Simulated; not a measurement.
# W(100) / 1 × (1 V(100), 1 W(100)) / W(100): do interface resistances add?

Aim: resistance against the number of bilayers, first W(100) / 1 × (1 V(100), 1 W(100)) / W(100).

Method: plane-wave DFT, PBE, PAW files; ballistic transport by layer matching (Landauer), zero bias; PAW set soft_1, in the first sound run; inputs show where later runs differ.

### Step 1. The starting structure

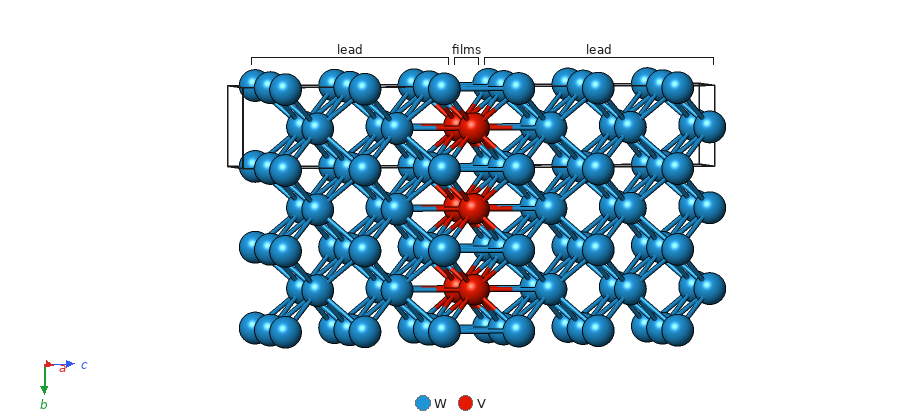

The starting structure, seen from the side, with the c axis across the page (tungsten blue, vanadium red). 2×3×1 cells are drawn. Some periodic images of atoms are drawn too.

The cell holds 12 atoms: 11 W and 1 V. Cell: a = 3.165 Å, b = 3.165 Å, c = 18.790 Å, α = 90.0°, β = 90.0°, γ = 90.0°. It derives from W and V. Regions: lead, 11 atoms (11 W); films, 1 atom (1 V). The structure is stacked along c, and the current runs across the ab planes.

### Step 2. With 1 film

The film is laid into the lead at the lead's in-plane lattice, and the cell closes on the lead's own image. The mesh across the current, 24×24, is finer than the density's, because channels open and close sharply across the zone. Energies from -1 to 1 eV in steps of 0.036 eV cover the slope of the Fermi function at 300 K, so the program can form a conductance.

Input file input.yaml:

```yaml
crystal:
  lattice:
    - [3.1648, 0.0, 0.0]
    - [0.0, 3.1648, 0.0]
    - [0.0, 0.0, 18.7895976282]
  atoms:
    - { symbol: W, position: [0.0, 0.0, 0.0421084057] }
    - { symbol: W, position: [0.5, 0.5, 0.1263252171] }
    - { symbol: W, position: [0.0, 0.0, 0.2105420285] }
    - { symbol: W, position: [0.5, 0.5, 0.2947588399] }
    - { symbol: W, position: [0.0, 0.0, 0.3789756514] }
    - { symbol: V, position: [0.5, 0.5, 0.4578915943] }
    - { symbol: W, position: [0.0, 0.0, 0.5368075372] }
    - { symbol: W, position: [0.5, 0.5, 0.6210243486] }
    - { symbol: W, position: [0.0, 0.0, 0.7052411601] }
    - { symbol: W, position: [0.5, 0.5, 0.7894579715] }
    - { symbol: W, position: [0.0, 0.0, 0.8736747829] }
    - { symbol: W, position: [0.5, 0.5, 0.9578915943] }
kpoints:
  mp_grid: { grid: [12, 12, 2] }
hamiltonian:
  xc: pbe
  pseudopotentials: { kind: paw, paw: { folder: soft_1 } }
scf:
  occupations: { method: fermi_dirac, width: 0.1 }
output:
  transmission: { leads: [[0, 1]], kmesh: [24, 24], e_range: [-1.0, 1.0], de: 0.036 }
  write_potential: true
  write_density: true
  volumetric_format: npy
  elf: true
```

Started as:

```
$ dft run input.yaml --threads 4 --pin off --max-ram 8192MiB --backend cpu --events-out ev --progress --plain --runs-dir out
```

Numbers of over 12 decimals in the logs are rounded to 6 here.

Output:

```text
Engine: dft, x86_64-unknown-linux-gnu
Pseudopotentials: kind: paw
Pseudopotential: W, paw, valence charge 14, recommended cutoff 420 eV (normal), soft_1/W.paw
Pseudopotential: V, paw, valence charge 13, recommended cutoff 420 eV (normal), soft_1/V.paw
Functional definition: PBE
  parameter kappa = 0.804
  parameter beta = 0.066725
  exchange = pbe_x(kappa = kappa, mu = beta*pi^2/3)
  correlation = pbe_c(beta = beta)
Crystal: 12 atoms, lattice volume = 188.196 Å³
Basis set: ecut = 420 eV, 3703 PW (Γ)
Bands: 101, of which v1, the nominal top of the filled ones, is band 84 counted from 1 (83 counted from 0)
Symmetry: 16 space group operations
Space group: P4/mmm (ITA 123), of the structure as read, at distance tolerance 5.7e-5 Å
k-points: 56 of 288
Non-local potential: W, projectors of the file, l = 0: 3, l = 1: 2, l = 2: 2, l = 3: 1
Non-local potential: V, projectors of the file, l = 0: 3, l = 1: 2, l = 2: 3, l = 3: 1
PAW form: soft (Blöchl's): semilocal exchange-correlation on the pseudo side does not see the compensation charge
PAW one-centre angular grid: W, 590 points (default); XC on 64 Gauss nodes
PAW one-centre angular grid: V, 590 points (default); XC on 64 Gauss nodes
Initial density: superposition of atomic densities (chi_scale 0.1, normalization cell, long waves of neutral atoms (reshape's long-wave potential 4.23 eV rms, cloud 3.15 Å wide))
Initial wavefunctions: pseudopotential atomic-orbital guess
Functional: x = pbe(κ = 0.804, μ = 0.219515), c = pbe(β = 0.066725)
SCF iter   1: F=—  HF=-117176.759468 eV  |F-HF|=—  |Δ(HF+E_count)|=         —  Δρ=2.56e-1  dr2=7.77e2  ethr=3.10e-3  ⟨swp⟩=4.5  Hψ=20637  notcnv=0  defer=12
preconditioner: auto → Kerker (q_TF=auto, 2.674 Å⁻¹)  [metal: Δε(μ)=0.014 eV  Ē_g=5.257 eV  σ=0.100 eV  W_gap=0.03  n_scr=58 (ndim 8)  ℏωp=22.8 eV  f_vac=0.000  D(μ)=8.72/eV (n_scr^D=88)]
SCF iter   2: F=—  HF=-117161.693788 eV  |F-HF|=—  |Δ(HF+E_count)|=    1.51e1  Δρ=6.37e-2  dr2=4.68e1  ethr=3.10e-3  ⟨swp⟩=3.4  Hψ=12228  notcnv=0  defer=130
SCF iter   3: F=—  HF=-117159.150770 eV  |F-HF|=—  |Δ(HF+E_count)|=    2.54e0  Δρ=3.58e-2  dr2=2.39e1  ethr=3.10e-3  ⟨swp⟩=2.8  Hψ=10621  notcnv=0  defer=46
SCF iter   4: F=—  HF=-117157.975194 eV  |F-HF|=—  |Δ(HF+E_count)|=    1.18e0  Δρ=6.47e-3  dr2=2.07e0  ethr=3.10e-3  ⟨swp⟩=3.2  Hψ=11588  notcnv=0  defer=51
SCF iter   5: F=—  HF=-117157.910390 eV  |F-HF|=—  |Δ(HF+E_count)|=   6.48e-2  Δρ=2.14e-3  dr2=1.47e-1  ethr=1.24e-3  ⟨swp⟩=2.6  Hψ=6890  notcnv=0  defer=50
SCF iter   6: F=—  HF=-117157.906218 eV  |F-HF|=—  |Δ(HF+E_count)|=   4.17e-3  Δρ=8.39e-4  dr2=2.50e-3  ethr=8.78e-5  ⟨swp⟩=1.5  Hψ=5911  notcnv=0  defer=39
SCF iter   7: F=—  HF=-117157.906048 eV  |F-HF|=—  |Δ(HF+E_count)|=   1.70e-4  Δρ=1.51e-4  dr2=7.95e-4  ethr=1.50e-6  ⟨swp⟩=2.0  Hψ=9899  notcnv=0  defer=27
SCF iter   8: F=—  HF=-117157.906027 eV  |F-HF|=—  |Δ(HF+E_count)|=   2.09e-5  Δρ=7.29e-5  dr2=5.56e-5  ethr=4.76e-7  ⟨swp⟩=1.0  Hψ=5647  notcnv=0  defer=27
SCF iter   9: F=—  HF=-117157.905980 eV  |F-HF|=—  |Δ(HF+E_count)|=   4.75e-5  Δρ=1.51e-5  dr2=2.11e-6  ethr=3.33e-8  ⟨swp⟩=1.8  Hψ=5780  notcnv=0  defer=23
SCF iter  10: F=-117157.905980 eV  HF=-117157.905980 eV  |F-HF|=2.83e-8  |Δ(HF+E_count)|=   1.71e-7  Δρ=2.63e-6  dr2=3.35e-8  ethr=5.99e-11  ⟨swp⟩=4.9  Hψ=16727  notcnv=0
SCF 1 converged in 10 iterations: F = -117157.905980 eV  dr2 = 3.35e-8
  greatest PAW one-centre occupation: 1.000 electrons in one spin orbital (limit 2), on the V atom at site 5 (counted from 0), in its partial waves of l = 0
transmission: 222 of 2184 steps passed
transmission: 438 of 2184 steps passed
[...]
transmission: 2184 of 2184 steps passed
SCF converged after 10 iterations
Free energy (F): -117157.905980 eV
Harris-Foulkes:  -117157.905980 eV  (|F-HF|=2.83e-8)
Internal energy: -117157.739790 eV  (E = F + TS)
E sigma→0 (E₀):  -117157.822885 eV
Entropy (-TS):   -0.166190 eV (-13.849 meV/atom)
Fermi energy:    21.876805 eV
--- Per-component energies (eV) ---
  E_band       = -1073.441070
  E_kinetic    = 4934.580279
  E_local      = -6969.043235  (includes V_loc(G=0)·N_el)
  E_nonlocal   = -199.366880
  E_hartree    = 2925.520802
  E_xc         = -3060.527604
  E_vxc        = -2691.329188  (∫ρ·V_xc dr)
  E_paw        = -95481.535149  (= ΣΔE_a)
  E_vpaw       = -1999.325224  (= ΣTr[D̂ρ^β])
  E_aug_tail   = 0.002612  (compensation charges beyond the density's cutoff)
  E_ewald      = -19307.370614
  E_smearing   = -0.166190  (= −TS)
  E_closure    = 0.000000  (closes the sum)
  Σ components = -117157.905980   (vs F -117157.905980, Δ=0.00e0)
--- Band table (eV; the first three rows and the last of 56) ---
  k-point 0: bands = [... 80 lower, 21.3470, 21.4571, 21.4571, 21.4858, 21.7470, 21.7470, 21.9615, 22.0066, ... 13 higher]
  k-point 1: bands = [... 80 lower, 21.4594, 21.5093, 21.5427, 21.5427, 22.0693, 22.0693, 22.1364, 22.1364, ... 13 higher]
  k-point 2: bands = [... 80 lower, 21.4884, 21.6684, 21.7135, 21.7400, 21.9969, 22.0269, 22.3410, 22.3527, ... 13 higher]
  k-point 55: bands = [... 80 lower, 22.3288, 22.3288, 22.4118, 22.4118, 23.6973, 23.8861, 24.0063, 24.1202, ... 13 higher]
--- Transmission ---
  basis      : 89 plane waves across, 24 finite elements along
  points     : 91, standing for a mesh of 24 x 24
  filling    : by the input's occupations and mesh, since the crystals that have channels conduct as metals do. If one of these is a semiconductor, that mesh has misplaced its level
  energies   : 56 from -1.000000 to 0.980000 eV about the Fermi level, 0.036000 eV apart; the leads are filled to 0.000000 eV, and channels, transmission and decay are at 0.008000 eV
  crystal 0  : W1, at the sites [0, 1], period 1.5824 Å, over 17.41 Å; its Hamiltonian steps by up to 2.6 meV
    offset         : up to 0.0000 Å between an atom of the period and one for which it stands
    filled         : 28.9 meV under the level at which it is neutral
    channels       : 1.232639e0 a spin
    conductance    : 9.4618e14 S/m² at 300 K; may be off by some 0.0 % by where its bands' edges are placed, 6.7 % from the k-mesh, 2.4 % from the distance to neutral
    slowest decay  : 0.0239 /Å at (0.2917, 0.2500)
  junction   : crystal 0 to crystal 0, -0.70 to 16.51 Å
    transmission   : 8.805673e-1 a spin
    conductance    : 6.7984e14 S/m² at 300 K (7.0885e14 on every other point, 6.7841e14 on every other energy)
    error estimate : 0.2 % from the energy spacing and 0.0 % from band edges of the leads and from resonances (wavevectors taken as independent; lower de), 6.7 % from the k-mesh, 0.7 % from the steps of its leads' Hamiltonians or their offsets (lay more layers), 0.6 % from the distance to neutral
    resistance     : 4.1407e-4 Ω µm² beyond half of each lead's own
```

Wall time 2 min (4 threads of Intel Xeon 6975P-C (Granite Rapids), shared host); peak memory 1.2 GiB.

In the SCF lines HF is the Harris–Foulkes energy and dr2 the Hartree energy of the density residual, in eV; the loop may stop once dr2 is under the threshold and the program's other checks hold. Hψ counts applications of the Hamiltonian.

This run has no spin polarisation, although V can carry a moment.

Numbers from this step:

* free energy: -117157.9060 eV
* energy at zero smearing: -117157.8229 eV
* Fermi energy: 21.88 eV
* cell area: 10.02 Å²
* step of the lead's potential: 2.6 meV
* ballistic conductance of the lead: 9.46e14 S/m²
* estimated errors of the lead's conductance: 0, 6.7, 2.4 % (band edges, k-mesh, distance from neutral)
* lead conductance per cell: 1.223 G₀
* conductance of the junction: 6.80e14 S/m²
* junction conductance per cell: 0.8788 G₀
* estimated errors of the junction's conductance: 0.2, 0, 6.7, 0.7, 0.6 % (energy step, band edges, k-mesh, leads' steps, distance from neutral)
* area resistance that the stack adds (contact term taken off, spin by spin): 0.4141 fΩ m²

Per spin. Table of transmission, zone mean by energy, zero at the Fermi level:

```
energy (eV)  transmission, zone mean
     -1.000                     1.09
     -0.784                     1.03
     -0.604                    0.943
     -0.388                    0.854
     -0.208                    0.867
      0.008                    0.881
      0.188                    0.990
      0.404                     1.19
      0.584                     1.41
      0.800                     1.70
```

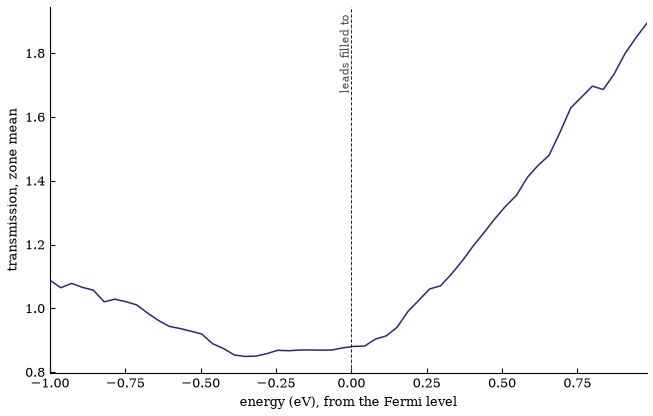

Transmission, zone mean against energy.

Per spin. Open channels, zone mean, lead against energy, zero at the Fermi level:

```
energy (eV)  open channels, zone mean, lead
     -1.000                            1.32
     -0.892                            1.27
     -0.784                            1.29
     -0.640                            1.23
     -0.532                            1.19
     -0.424                            1.15
     -0.316                            1.16
     -0.172                            1.18
     -0.064                            1.17
      0.008                            1.23
      0.044                            1.27
      0.152                            1.38
      0.296                            1.60
      0.404                            1.82
      0.512                            1.86
      0.620                            1.98
      0.764                            2.12
      0.872                            2.16
      0.980                            2.27
```

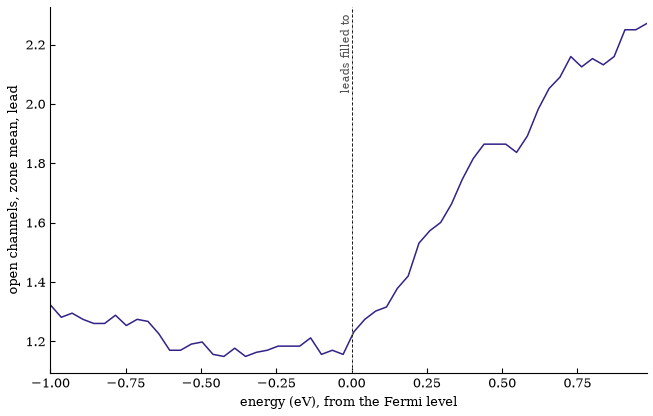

Open channels, zone mean, lead, plotted against energy.

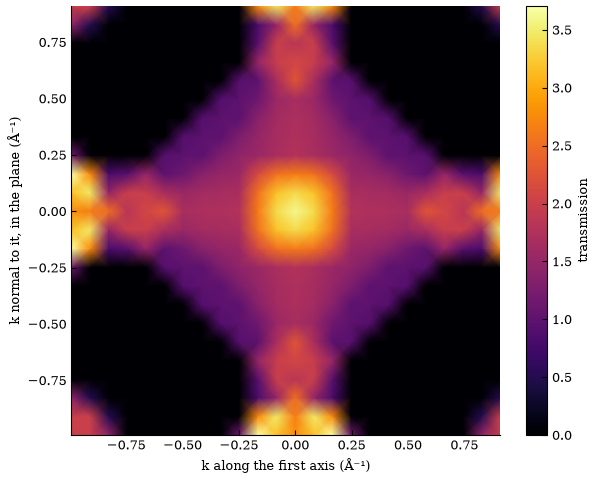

Transmission over k1 and k2. At 0.0080 eV from the Fermi level.

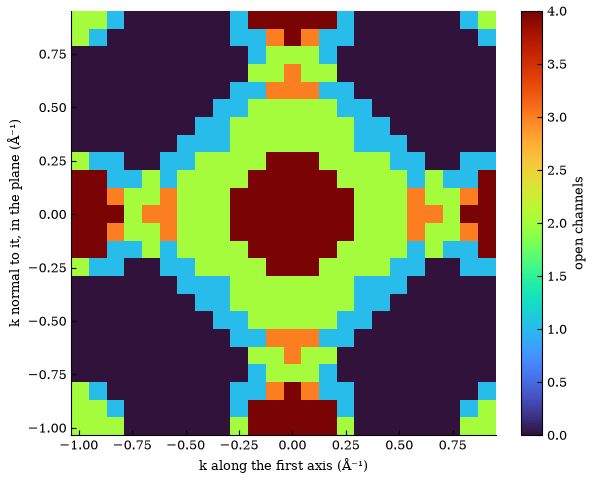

Open channels over k1 and k2. At 0.0080 eV from the Fermi level.

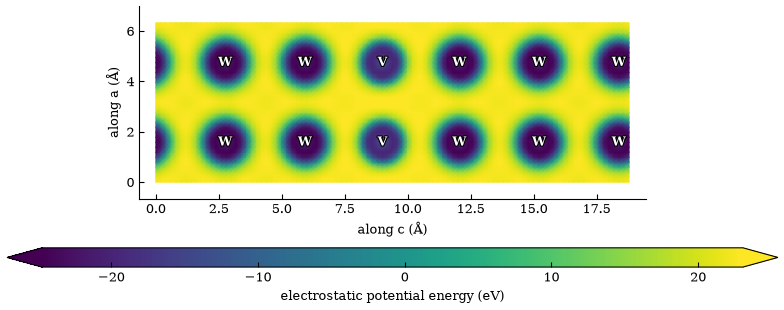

Electrostatic potential energy in the ca plane at fractional y = 0.500, with atoms of W and V within 0.2 Å of it. With pseudopotentials it is smooth inside the atoms' cores, unlike the true potential.

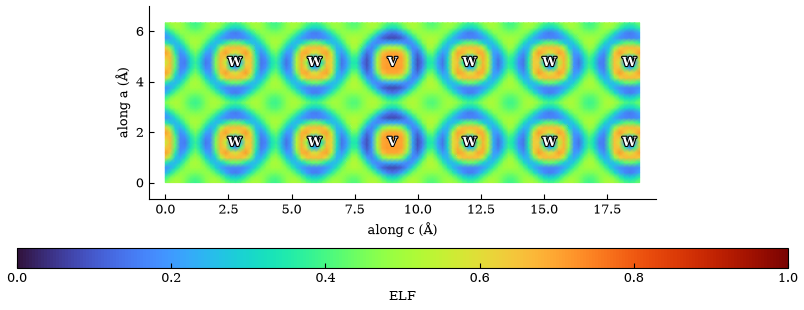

ELF in the ca plane at fractional y = 0.500, with atoms of W and V within 0.2 Å of it. It is the smooth field of the valence electrons, not physical close to the nuclei.

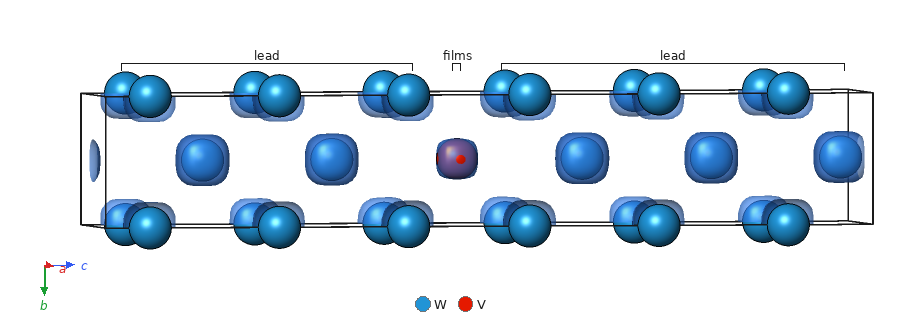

Surface of ELF = 0.64.

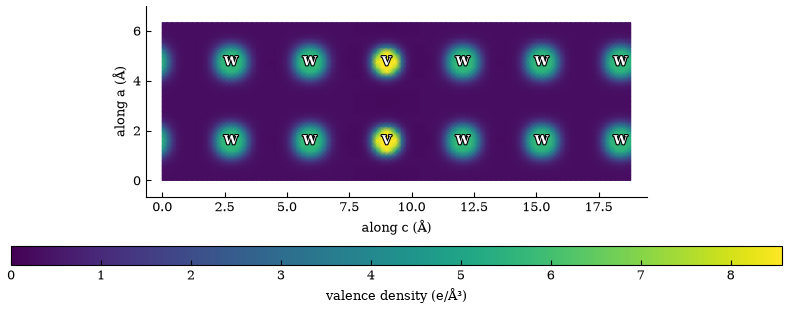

Valence density in the ca plane at fractional y = 0.500, with atoms of W and V within 0.2 Å of it. It is the smooth field of the valence electrons, not physical close to the nuclei.

The lead's potential steps by 2.6 meV from period to period, small in itself. The program estimates the junction's conductance to 6.7 % from the k-mesh, 0.6 % from the leads' distance from neutral and 0.7 % from their steps.

By hand: 1/G − 1/G_lead = 1/0.6798 − 1/0.9462 = 0.414 fΩ m² with G in 10¹⁵ S/m².

### Step 3. With 2 films, bilayers 2

The stack now holds 2 films; the k-mesh follows the cell, and the energies span -0.27 to 0.27 eV.

System of this step: W(100) / 2 × (1 V(100), 1 W(100)) / W(100). The cell holds 14 atoms: 12 W and 2 V. Its edges and angles: a = 3.165 Å, b = 3.165 Å, c = 21.755 Å, α = 90.0°, β = 90.0°, γ = 90.0°. It derives from W and V. Regions: lead, 11 atoms (11 W); films, 3 atoms (2 V and 1 W). The structure is stacked along c, and the current runs across the ab planes.

Input file input.yaml:

```yaml
crystal:
  lattice:
    - [3.1648, 0.0, 0.0]
    - [0.0, 3.1648, 0.0]
    - [0.0, 0.0, 21.7551952563]
  atoms:
    - { symbol: W, position: [0.0, 0.0, 0.0363683245] }
    - { symbol: W, position: [0.5, 0.5, 0.1091049734] }
    - { symbol: W, position: [0.0, 0.0, 0.1818416224] }
    - { symbol: W, position: [0.5, 0.5, 0.2545782713] }
    - { symbol: W, position: [0.0, 0.0, 0.3273149202] }
    - { symbol: V, position: [0.5, 0.5, 0.3954732979] }
    - { symbol: W, position: [0.0, 0.0, 0.4636316755] }
    - { symbol: V, position: [0.5, 0.5, 0.5317900532] }
    - { symbol: W, position: [0.0, 0.0, 0.5999484308] }
    - { symbol: W, position: [0.5, 0.5, 0.6726850798] }
    - { symbol: W, position: [0.0, 0.0, 0.7454217287] }
    - { symbol: W, position: [0.5, 0.5, 0.8181583776] }
    - { symbol: W, position: [0.0, 0.0, 0.8908950266] }
    - { symbol: W, position: [0.5, 0.5, 0.9636316755] }
kpoints:
  mp_grid: { grid: [12, 12, 2] }
hamiltonian:
  xc: pbe
  pseudopotentials: { kind: paw, paw: { folder: soft_1 } }
scf:
  occupations: { method: fermi_dirac, width: 0.1 }
output:
  transmission:
    leads: [[0, 1]]
    kmesh: [24, 24]
    e_range: [-0.27, 0.27]
    de: 0.036
  write_potential: true
  write_density: true
  volumetric_format: npy
```

Output:

```text
[...]
Crystal: 14 atoms, lattice volume = 217.899 Å³
Basis set: ecut = 420 eV, 4265 PW (Γ)
Bands: 117, of which v1, the nominal top of the filled ones, is band 97 counted from 1 (96 counted from 0)
Symmetry: 16 space group operations
[...]
k-points: 56 of 288
[...]
--- Transmission ---
  basis      : 89 plane waves across, 30 finite elements along
  points     : 91, standing for a mesh of 24 x 24
[...]
filled         : 33.4 meV under the level at which it is neutral
    channels       : 1.232639e0 a spin
[...]
slowest decay  : 0.0211 /Å at (0.2917, 0.2500)
  junction   : crystal 0 to crystal 0, -0.70 to 19.47 Å
    transmission   : 7.021128e-1 a spin
[...]
resistance     : 7.8116e-4 Ω µm² beyond half of each lead's own
[key lines of the parts left out:]
SCF converged after 11 iterations
Free energy (F): -130456.366673 eV
Fermi energy:    21.487602 eV
```

Elapsed: 66 s, on 4 threads; peak memory 1.5 GiB.

Numbers from this step:

```
free energy                                                                : -130456.3667 eV
energy at zero smearing                                                    : -130456.2557 eV
Fermi energy                                                               : 21.49 eV
step of the lead's potential                                               : 4.5 meV
ballistic conductance of the lead                                          : 9.43e14 S/m²
estimated errors of the lead's conductance                                 : 0, 6.7, 2.7 % (band edges, k-mesh, distance from neutral)
lead conductance per cell                                                  : 1.219 G₀
conductance of the junction                                                : 5.43e14 S/m²
junction conductance per cell                                              : 0.7020 G₀
estimated errors of the junction's conductance                             : 0, 0, 7.6, 1.4, 0.4 % (energy step, band edges, k-mesh, leads' steps, distance from neutral)
area resistance that the stack adds (contact term taken off, spin by spin) : 0.7812 fΩ m²
```

Per spin. The transmission, zone mean by energy, zero at the Fermi level:

```
energy (eV)  transmission, zone mean
     -0.270                    0.785
     -0.234                    0.781
     -0.198                    0.763
     -0.162                    0.766
     -0.126                    0.757
     -0.090                    0.731
     -0.054                    0.710
     -0.018                    0.699
      0.018                    0.702
      0.054                    0.693
      0.090                    0.695
      0.126                    0.712
      0.162                    0.727
      0.198                    0.743
      0.234                    0.760
      0.270                    0.771
```

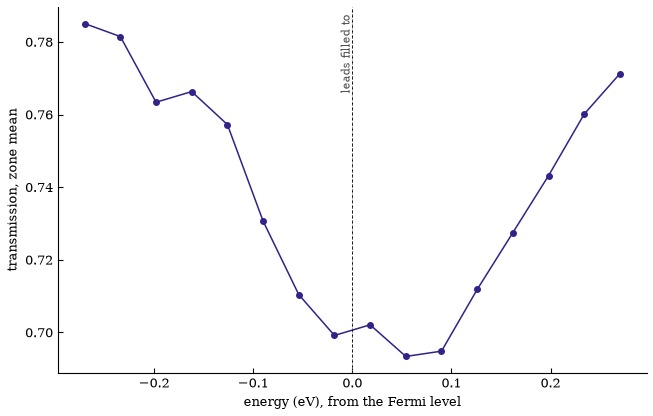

Transmission, zone mean against energy.

The conductance of the junction is 5.4e14 S/m², 20 % under the 6.8e14 S/m² of the last finished run.

[end of part 1 of 3]

[Logs are printed without paths, hosts, clocks, repeated set-up lines and the standing remarks that a program may print on its own settings, such as how far it seeks lower states.]

[Hosts, paths, dates, database ids (printed as entryN), source tags and the programs' standing remarks are cut or masked in the printed files.]
